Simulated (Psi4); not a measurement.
Run report: CF$_{3}$ (charge +1), geometry relaxation (part 1 of 4)

System: CF$_{3}$, charge +1, SMILES F[C+](F)F.
Method: PBEh-3c/def2-mSVP, RKS (Psi4 1.11).

The geometry comes from this level: PBE0-D4/def2-TZVP.

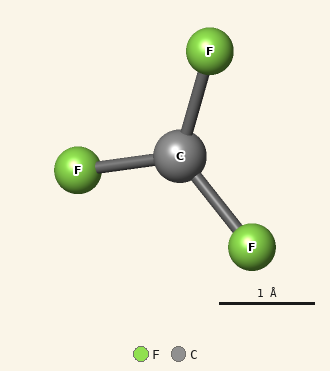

**Figure 1.** The structure as given in the input (ball-and-stick view, seen at a tilt). Bond lengths as drawn: C–F 1.23 Å.

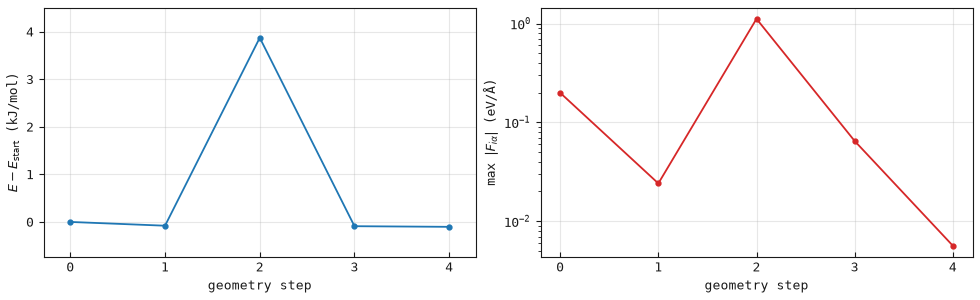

**Figure 2.** Progress of the relaxation, step by step (steps are counted from 0). Over 4 geometry steps the energy falls by 0.10 kJ/mol. Largest force component: 0.2 eV/Å at the start, 0.0056 eV/Å at the end. The atoms keep their places after the best rigid fit (all moves are under 0.005 Å).

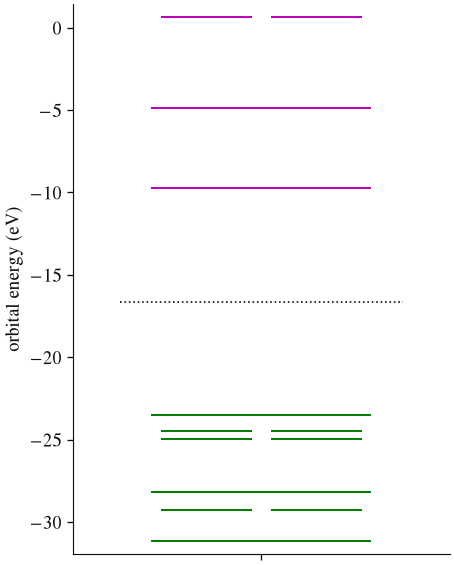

**Figure 3.** Orbital energies near the frontier; the dotted line parts filled from empty levels, and levels within 0.02 eV of each other stand side by side. Highest filled −23.53 eV, lowest empty −9.72 eV, 13.81 eV apart.

The input and output of the run follow.

The input (cf3.py):
```python
import psi4

psi4.set_memory('1600 MB')
psi4.set_num_threads(1)
psi4.set_output_file('psi4.out', False)

with open('cf3.xyz') as f:
    atoms = ''.join(f.readlines()[2:])
mol = psi4.geometry('1 1\n' + atoms + 'symmetry c1')

psi4.set_options({
    'geom_maxiter': 60,
})

result, w = psi4.optimize('pbeh-3c', molecule=mol, return_wfn=True)
print(f'total energy {result:.8f} hartree = {result * 27.211386:.5f} eV')
print(mol.to_string(dtype='xyz', units='Angstrom'))
```

File cf3.xyz:
```
4
CF3
F      0.698600    -0.114600     1.005400
C      0.000000     0.000000     0.000000
F     -0.609500    -0.973400    -0.439400
F     -0.089000     1.088000    -0.566000
```

Launched with:
```bash
python cf3.py
```

The program's output:
```
Psi4 1.11 release

gradient() will perform analytic gradient computation.

   => Loading Basis Set <=

    Name: DEF2-MSVP
    Role: ORBITAL
    Keyword: BASIS

   => PBEH3C: Empirical Dispersion <=

        s6 =       1.000000
        s8 =       0.000000
        a1 =       0.486000
        a2 =       4.500000

         ---------------------------------------------------------
                                   SCF
                              RKS Reference
                        1 Threads,   1525 MiB Core
         ---------------------------------------------------------

  ==> Geometry <==

    Molecular point group: c1
    Full point group: C1

    Geometry (in Angstrom), charge = 1, multiplicity = 1:

       Center              X                  Y                   Z               Mass
    ------------   -----------------  -----------------  -----------------  -----------------
         F            0.698572464171    -0.114600000000     1.005400000000    18.998403162730
         C           -0.000027535829    -0.000000000000     0.000000000000    12.000000000000
         F           -0.609527535829    -0.973400000000    -0.439400000000    18.998403162730
         F           -0.089027535829     1.088000000000    -0.566000000000    18.998403162730

  Running in c1 symmetry.

  Rotational constants: A =      0.39125  B =      0.39120  C =      0.19561 [cm^-1]
  Rotational constants: A =  11729.33360  B =  11727.96025  C =   5864.32344 [MHz]
  Nuclear repulsion =  130.092792016670501

  Charge       = 1
  Multiplicity = 1
  Electrons    = 32
  Nalpha       = 16
  Nbeta        = 16

  ==> Algorithm <==

  SCF Algorithm Type is DF.
  DIIS enabled.
  MOM disabled.
  Fractional occupation disabled.
  Guess Type is SAD.
  Energy threshold   = 1.00e-08
  Density threshold  = 1.00e-08
  Integral threshold = 1.00e-12

  ==> Primary Basis <==

  Basis Set: DEF2-MSVP
    Blend: DEF2-MSVP
    Number of shells: 28
    Number of basis functions: 60
    Number of Cartesian functions: 64
    Spherical Harmonics?: true
    Max angular momentum: 2

  ==> DFT Potential <==

   => LibXC <=

    Version 7.1.2

   => Composite Functional: PBEH3C <=

    PBE Hybrid based 3C composite method with a small basis set, gCP and D3(BJ)

    Deriv               =              1
    GGA                 =           TRUE
    Meta                =          FALSE

    Exchange Hybrid     =           TRUE
    MP2 Hybrid          =          FALSE

   => Exchange Functionals <=

    0.5800     XC_GGA_X_PBE

   => Exact (HF) Exchange <=

    0.4200               HF

   => Correlation Functionals <=

    1.0000     XC_GGA_C_PBE

   => LibXC Density Thresholds  <==

    XC_GGA_C_PBE:  1.00E-12
    XC_GGA_X_PBE:  1.00E-15

   => Molecular Quadrature <=

    Radial Scheme          =       TREUTLER
    Pruning Scheme         =           NONE
    Nuclear Scheme         =       TREUTLER

    Blocking Scheme        =         OCTREE
    BS radius alpha        =              1
    Pruning alpha          =              1
    Radial Points          =             75
    Spherical Points       =            302
    Total Points           =          86891
    Total Blocks           =            709
    Max Points             =            256
    Max Functions          =             56
    Weights Tolerance      =       1.00E-15

   => Loading Basis Set <=

    Name: (DEF2-MSVP AUX)
    Role: JKFIT
    Keyword: DF_BASIS_SCF

  ==> Integral Setup <==

  DFHelper Memory: AOs need 0.010 GiB; user supplied 0.986 GiB.
  SCF_SUBTYPE=INCORE selected. In-core MEM_DF algorithm will be used.
  Using in-core AOs.

  ==> MemDFJK: Density-Fitted J/K Matrices <==

    J tasked:                   Yes
    K tasked:                   Yes
    wK tasked:                   No
    Memory [MiB]:              1009
    Algorithm:                 Core
    Schwarz Cutoff:           1E-12
    Mask sparsity (%):       0.8333
    Fitting Condition:        1E-10

   => Auxiliary Basis Set <=

  Basis Set: (DEF2-MSVP AUX)
    Blend: DEF2-UNIVERSAL-JKFIT
    Number of shells: 100
    Number of basis functions: 306
    Number of Cartesian functions: 368
    Spherical Harmonics?: true
    Max angular momentum: 4

  Cached 100.0% of DFT collocation blocks in 0.131 [GiB].

  Minimum eigenvalue in the overlap matrix is 2.3483295980E-02.
  Reciprocal condition number of the overlap matrix is 5.9942886506E-03.
    Using symmetric orthogonalization.

  ==> Pre-Iterations <==

  SCF Guess: Superposition of Atomic Densities via on-the-fly atomic UHF (no occupation information).

   -------------------------
    Irrep   Nso     Nmo
   -------------------------
     A         60      60
   -------------------------
    Total      60      60
   -------------------------

  ==> Iterations <==

                           Total Energy        Delta E     RMS |[F,P]|

   @DF-RKS iter SAD:  -337.03806478139916   -3.37038e+02   0.00000e+00
   @DF-RKS iter   1:  -336.49825203810877    5.39813e-01   7.51007e-03 DIIS/ADIIS
   @DF-RKS iter   2:  -336.48526803820067    1.29840e-02   9.02669e-03 DIIS/ADIIS
   @DF-RKS iter   3:  -336.57851331307910   -9.32453e-02   7.08856e-04 DIIS/ADIIS
   @DF-RKS iter   4:  -336.57903536955007   -5.22056e-04   7.59188e-05 DIIS
   @DF-RKS iter   5:  -336.57904574330661   -1.03738e-05   1.02233e-05 DIIS
   @DF-RKS iter   6:  -336.57904599127733   -2.47971e-07   1.21256e-06 DIIS
   @DF-RKS iter   7:  -336.57904599543974   -4.16242e-09   1.59767e-07 DIIS
   @DF-RKS iter   8:  -336.57904599546163   -2.18847e-11   1.57365e-07 DIIS
   @DF-RKS iter   9:  -336.57904599548863   -2.70006e-11   8.99998e-09 DIIS
  Energy and wave function converged.

  ==> Post-Iterations <==

   Electrons on quadrature grid:
      Ntotal   =   31.9999993860 ; deviation = -6.140e-07

    Orbital Energies [Eh]
    ---------------------

    Doubly Occupied:

       1A    -25.541211     2A    -25.541211     3A    -25.541197
       4A    -11.136785     5A     -1.881798     6A     -1.786035
       7A     -1.786030     8A     -1.145041     9A     -1.075895
      10A     -1.075891    11A     -1.036621    12A     -0.918411
      13A     -0.918402    14A     -0.899305    15A     -0.899300
      16A     -0.864641

    Virtual:

      17A     -0.355460    18A     -0.175788    19A      0.025992
      20A      0.026023    21A      0.134145    22A      0.184905
      23A      0.184911    24A      0.191489    25A      0.656107
      26A      0.656128    27A      0.714245    28A      0.749450
      29A      0.749464    30A      0.823572    31A      0.878094
      32A      0.878107    33A      0.880979    34A      0.880981
      35A      0.926437    36A      0.944282    37A      0.944296
      38A      1.015210    39A      1.022007    40A      1.024987
      41A      1.025028    42A      1.266670    43A      1.266737
      44A      1.399714    45A      1.515767    46A      1.542745
      47A      1.723314    48A      1.723355    49A      1.849403
      50A      2.079180    51A      2.079194    52A      2.445927
      53A      2.445979    54A      2.578606    55A      2.597890
      56A      2.597944    57A     13.945810    58A     32.372976
      59A     32.373011    60A     32.449156

    Final Occupation by Irrep:
              A
    DOCC [    16 ]
    NA   [    16 ]
    NB   [    16 ]

  @DF-RKS Final Energy:  -336.57904599548863

   => Energetics <=

    Nuclear Repulsion Energy =            130.0927920166705007
    One-Electron Energy =                -714.4026985880009306
    Two-Electron Energy =                 268.8493007269707391
    DFT Exchange-Correlation Energy =     -21.1330747308012867
    Empirical Dispersion Energy =           0.0146345796723396
    VV10 Nonlocal Energy =                  0.0000000000000000
    Total Energy =                       -336.5790459954886273

Computation Completed

Properties will be evaluated at   0.000000,   0.000000,   0.000000 [a0]

Properties computed using the SCF density matrix

 Multipole Moments:

 ------------------------------------------------------------------------------------
     Multipole            Electronic (a.u.)      Nuclear  (a.u.)        Total (a.u.)
 ------------------------------------------------------------------------------------

 L = 1.  Multiply by 2.5417464519 to convert [e a0] to [Debye]
 Dipole X            :         -0.0000364           -0.0000164           -0.0000528
 Dipole Y            :          0.0000085            0.0000000            0.0000085
 Dipole Z            :          0.0000002            0.0000000            0.0000002
 Magnitude           :                                                    0.0000535

 ------------------------------------------------------------------------------------

	total time  =          5 seconds =       0.08 minutes

         ------------------------------------------------------------
                                   SCF GRAD
         ------------------------------------------------------------

  ==> Geometry <==

    Molecular point group: c1
    Full point group: C1

    Geometry (in Angstrom), charge = 1, multiplicity = 1:

       Center              X                  Y                   Z               Mass
    ------------   -----------------  -----------------  -----------------  -----------------
         F            0.698572464171    -0.114600000000     1.005400000000    18.998403162730
         C           -0.000027535829    -0.000000000000     0.000000000000    12.000000000000
         F           -0.609527535829    -0.973400000000    -0.439400000000    18.998403162730
         F           -0.089027535829     1.088000000000    -0.566000000000    18.998403162730

  Nuclear repulsion =  130.092792016670501

  ==> Basis Set <==

  Basis Set: DEF2-MSVP
    Blend: DEF2-MSVP
    Number of shells: 28
    Number of basis functions: 60
    Number of Cartesian functions: 64
    Spherical Harmonics?: true
    Max angular momentum: 2

  ==> DFJKGrad: Density-Fitted SCF Gradients <==

    Gradient:                    1
    J tasked:                  Yes
    K tasked:                  Yes
    wK tasked:                  No
    Integrals threads:           1
    Memory [MiB]:             1144
    Schwarz Cutoff:          1E-12
    Fitting Condition:       1E-10

   => Auxiliary Basis Set <=

  Basis Set: (DEF2-MSVP AUX)
    Blend: DEF2-UNIVERSAL-JKFIT
    Number of shells: 100
    Number of basis functions: 306
    Number of Cartesian functions: 368
    Spherical Harmonics?: true
    Max angular momentum: 4

   => Molecular Quadrature <=

    Radial Scheme          =       TREUTLER
    Pruning Scheme         =           NONE
    Nuclear Scheme         =       TREUTLER

    Blocking Scheme        =         OCTREE
    BS radius alpha        =              1
    Pruning alpha          =              1
    Radial Points          =             75
    Spherical Points       =            302
    Total Points           =          86891
    Total Blocks           =            709
    Max Points             =            256
    Max Functions          =             56
    Weights Tolerance      =       1.00E-15

  -Total Gradient:
     Atom            X                  Y                   Z
    ------   -----------------  -----------------  -----------------
       1       -0.002418100685     0.000420933285    -0.003497256096
       2       -0.000004300683     0.000017805368     0.000008218240
       3        0.002110950637     0.003344097626     0.001525594107
       4        0.000360802928    -0.003874714143     0.002068706142

	total time  =          1 seconds =       0.02 minutes

    			-----------------------------------------

    			 OPTKING 3.0: for geometry optimizations

    			        with contributions from

    			-----------------------------------------

	                            ===> Fragment 1 <==

	 Z (Atomic Numbers)          Masses                          Geom
	       9.000000            18.998403          1.32011064 -0.21656261  1.89993065
	       6.000000            12.000000         -0.00005204 -0.00000000  0.00000000
	       9.000000            18.998403         -1.15184011 -1.83945941 -0.83034566
	       9.000000            18.998403         -0.16823766  2.05602202 -1.06958499

	 - Coordinate -           - BOHR/RAD -       - ANG/DEG -
	 R(1,2)           =         2.323675           1.229636
	 R(2,3)           =         2.323726           1.229663
	 R(2,4)           =         2.323688           1.229643
	 B(1,2,3)         =         2.094394         119.999965
	 B(1,2,4)         =         2.094327         119.996074
	 B(3,2,4)         =         2.094464         120.003960
	 O(1,2,3,4)       =         0.000064           0.003662
	 O(3,2,1,4)       =        -0.000064          -0.003661
	 O(4,2,1,3)       =         0.000064           0.003662
```

Timing: the Psi4 run behind this (4 atoms in its input) took 22 s on one thread of AMD EPYC 7R43 (Zen 3). The host was shared with other jobs, which can slow a run.
